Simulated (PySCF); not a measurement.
## Spin–spin coupling calculation of C₃H₇FSi₂

The run: spin–spin coupling calculation of C₃H₇FSi₂, SMILES FC[SiH2]C#C[SiH3]. Method and program: PBE0/aug-cc-pVDZ indirect spin-spin coupling, non-relativistic, gas phase (PySCF 2.14.0).

The geometry comes from this level: GFN2-xTB. It belongs to a series of runs on one base structure; here: PBE0/aug-cc-pVDZ; guess vsap. Figures and captions count atoms from 1; the log counts them from 0 in places.

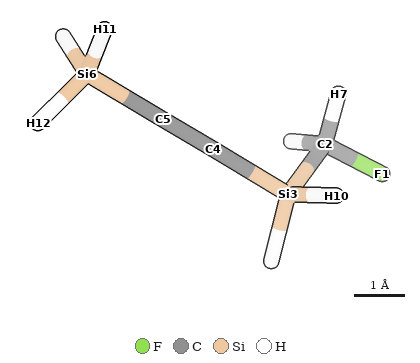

**Figure 1.** The structure (stick view, seen at a tilt; atoms are numbered from 1 in the order of the input). Bond lengths as drawn: C–C 1.21 Å, C–F 1.38 Å, C–H 1.09 Å, C–Si 1.85 to 1.92 Å and H–Si 1.46 to 1.47 Å.

The input
```
{"job": {"kind": "j", "xc": "PBE0", "basis": "aug-cc-pVDZ", "scf": {"guess": "vsap"}}, "charge": 0, "multiplicity": 1}
F     -3.806036    -0.342699     0.787299
C     -2.467772    -0.613861     0.570451
Si    -1.454086     1.018278     0.547704
C      0.293462     0.491238     0.252379
C      1.442706     0.160676     0.057832
Si     3.196316    -0.355915    -0.237472
H     -2.158866    -1.290261     1.371805
H     -2.413155    -1.157980    -0.376405
H     -1.930962     1.861167    -0.551768
H     -1.579116     1.676869     1.850556
H      3.854121    -0.483683     1.064892
H      3.839418     0.678254    -1.051132
H      3.179580    -1.641596    -0.939645
```

The first line tells a small driver script what to run in PySCF; the rest is the geometry in Å.

Launched with:
```bash
OMP_NUM_THREADS=1 python <driver script> task.json out
```

The program's output
```
final grid: 106688 points
cycle   1  E = -796.0736837849  dE =  7.853e-02  |g| = 1.520e+00  |ddm| = 2.920e+01
cycle   2  E = -795.7077453352  dE =  3.659e-01  |g| = 2.057e+00  |ddm| = 1.037e+01
cycle   3  E = -796.7735973506  dE = -1.066e+00  |g| = 4.413e-01  |ddm| = 5.986e+00
cycle   4  E = -796.7913299221  dE = -1.773e-02  |g| = 3.279e-01  |ddm| = 1.531e+00
cycle   5  E = -796.8172553438  dE = -2.593e-02  |g| = 9.132e-02  |ddm| = 8.675e-01
cycle   6  E = -796.8190171246  dE = -1.762e-03  |g| = 1.337e-02  |ddm| = 2.007e-01
cycle   7  E = -796.8190546701  dE = -3.755e-05  |g| = 2.572e-03  |ddm| = 9.855e-02
cycle   8  E = -796.8190565327  dE = -1.863e-06  |g| = 3.704e-04  |ddm| = 1.791e-02
cycle   9  E = -796.8190565782  dE = -4.542e-08  |g| = 5.471e-05  |ddm| = 2.908e-03
cycle  10  E = -796.8190565793  dE = -1.125e-09  |g| = 1.551e-05  |ddm| = 4.954e-04
cycle  11  E = -796.8190565794  dE = -8.549e-11  |g| = 2.673e-06  |ddm| = 1.052e-04
converged SCF energy = -796.8190565794

Indirect spin-spin couplings (Hz)
  i      j    bonds     total        FC       PSO       DSO        SD
  0 F    1 C    1   -162.442  -218.114    35.530     0.737    19.405
  0 F    2 Si   2    -27.612   -32.891     5.903     0.045    -0.670
  0 F    3 C    3     14.340    15.005    -0.452    -0.224     0.010
  0 F    4 C    4      2.428     3.084    -0.137    -0.205    -0.314
  0 F    5 Si   5      0.164     0.110    -0.015     0.090    -0.021
  0 F    6 H    2     36.003    26.421    13.273    -1.072    -2.619
  0 F    7 H    2     35.990    26.384    13.291    -1.078    -2.607
  0 F    8 H    3     -0.799    -0.671     0.456    -0.261    -0.323
  0 F    9 H    3     -0.818    -0.691     0.458    -0.262    -0.323
  0 F   10 H    6     -0.320    -0.060     0.144    -0.418     0.014
  0 F   12 H    6      0.279     0.522     0.088    -0.339     0.008
  1 C    2 Si   1    -69.623   -68.665     0.758    -0.103    -1.612
  1 C    3 C    2      3.384     3.344    -0.001     0.041         -
  1 C    4 C    3      3.255     3.336    -0.063    -0.017         -
  1 C    5 Si   4      0.876     0.873    -0.002     0.008    -0.003
  1 C    6 H    1    157.971   157.217    -0.241     0.995         -
  1 C    7 H    1    158.144   157.391    -0.242     0.994         -
  1 C    8 H    2      0.064     0.284    -0.078    -0.142         -
  1 C    9 H    2      0.061     0.281    -0.078    -0.142         -
  1 C   11 H    5      0.642     0.698     0.043    -0.100         -
  1 C   12 H    5      1.182     1.165     0.009     0.008         -
  2 Si   3 C    1   -109.382  -110.431     1.796    -0.105    -0.642
  2 Si   4 C    2     -6.136    -5.385    -0.375     0.060    -0.436
  2 Si   5 Si   3      3.013     2.921     0.033    -0.020     0.079
  2 Si   6 H    2      3.183     3.120     0.052     0.106    -0.094
  2 Si   7 H    2      3.133     3.070     0.051     0.106    -0.094
  2 Si   8 H    1   -188.191  -188.592     0.754    -0.253    -0.100
  2 Si   9 H    1   -188.169  -188.571     0.754    -0.253    -0.099
  2 Si  10 H    4      1.210     1.168    -0.035     0.092    -0.015
  2 Si  11 H    4      1.137     1.096    -0.034     0.090    -0.015
  2 Si  12 H    4      1.248     1.203    -0.036     0.095    -0.014
  3 C    4 C    1    132.449   129.845     2.482     0.123         -
  3 C    5 Si   2     -6.759    -6.174    -0.250     0.068    -0.403
  3 C    6 H    3     -0.111    -0.200    -0.019     0.108         -
  3 C    7 H    3     -0.113    -0.201    -0.019     0.108         -
  3 C    8 H    2     -0.370    -0.162    -0.061    -0.147         -
  3 C    9 H    2     -0.364    -0.156    -0.061    -0.146         -
  3 C   10 H    3      4.014     3.972     0.304    -0.262         -
  3 C   11 H    3      4.085     4.044     0.306    -0.264         -
  3 C   12 H    3      3.855     3.812     0.304    -0.261         -
  4 C    5 Si   1   -108.212  -109.102     1.663    -0.084    -0.689
  4 C    6 H    4     -0.191    -0.184     0.033    -0.040         -
  4 C    7 H    4     -0.191    -0.183     0.032    -0.040         -
  4 C    8 H    3      3.902     3.861     0.304    -0.263         -
  4 C    9 H    3      3.915     3.873     0.305    -0.263         -
  4 C   10 H    2     -2.417    -2.235    -0.034    -0.147         -
  4 C   11 H    2     -2.273    -2.092    -0.035    -0.147         -
  4 C   12 H    2     -2.540    -2.359    -0.033    -0.149         -
  5 Si   8 H    4      1.127     1.074    -0.036     0.103    -0.015
  5 Si   9 H    4      1.123     1.070    -0.036     0.103    -0.015
  5 Si  10 H    1   -181.558  -181.914     0.549    -0.137    -0.056
  5 Si  11 H    1   -182.021  -182.371     0.544    -0.137    -0.057
  5 Si  12 H    1   -181.218  -181.570     0.545    -0.138    -0.054
  6 H    7 H    2    -13.019   -12.760     1.731    -1.989         -
  6 H    8 H    3      5.316     6.624     1.018    -2.326         -
  6 H    9 H    3      0.799     0.946     0.169    -0.316         -
  6 H   11 H    6     -0.327    -0.042     0.214    -0.499         -
  7 H    8 H    3      0.785     0.933     0.172    -0.320         -
  7 H    9 H    3      5.318     6.625     1.018    -2.325         -
  7 H   10 H    6     -0.193    -0.001     0.162    -0.353         -
  7 H   11 H    6     -0.218    -0.014     0.132    -0.337         -
  8 H    9 H    2      4.286     6.000     0.480    -2.194         -
  8 H   10 H    5      0.496     0.891     0.291    -0.686         -
  8 H   11 H    5      1.266     1.387     0.129    -0.250         -
  8 H   12 H    5     -0.205     0.065     0.225    -0.496         -
  9 H   10 H    5      1.256     1.372     0.128    -0.243         -
  9 H   11 H    5     -0.223     0.057     0.224    -0.504         -
  9 H   12 H    5      0.525     0.915     0.293    -0.683         -
 10 H   11 H    2     -1.315     0.382     0.647    -2.344         -
 10 H   12 H    2     -1.369     0.312     0.642    -2.322         -
 11 H   12 H    2     -1.295     0.401     0.645    -2.341         -
```

Summary

```csv
quantity,value
outcome,converged
total energy,−796.819057 hartree
HOMO,−8.10 eV
LUMO,−0.70 eV
dipole moment,1.86 D
hardware,"1 CPU thread, shared host"
wall time,46 s
peak memory,0.87 GiB
```

Notes

Settings chosen away from the usual ones: PBE0/aug-cc-pVDZ; guess vsap.

Hardware: one thread of Arm Neoverse V1. The machine was shared with other jobs.
